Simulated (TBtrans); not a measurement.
# Eigenchannels: Zr chain with one Cl atom in line

The transmission of a Zr chain with one Cl atom in line is taken apart here into eigenchannels, independent ways through the junction (PBEsol in SIESTA and TBtrans, SZP basis). They are numbered by size at each energy, so that one number can stand for different waves at different energies. At some energies further channels pass something, which are left out here. Both spins are treated alike.

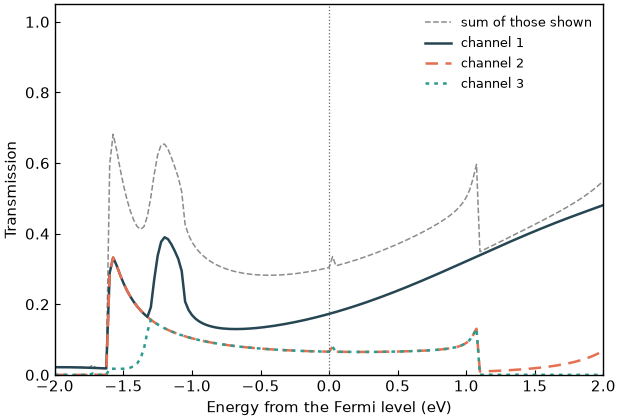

At the Fermi level channel 1, channel 2 and channel 3 pass 0.17, 0.07 and 0.07 of an electron wave for each spin. The leads are straight, evenly spaced chains, which a free chain of such atoms needn't be.

Values given without a source come from calculations.

The run (TBtrans, transmission, PBEsol, Zr10Cl, 11 atoms, k-mesh 1×1×2, basis SZP, transverse mesh 1×1) took 1.4 s on 2 MPI ranks of Arm Neoverse V1, shared host. The earlier runs whose files it reads are not counted.
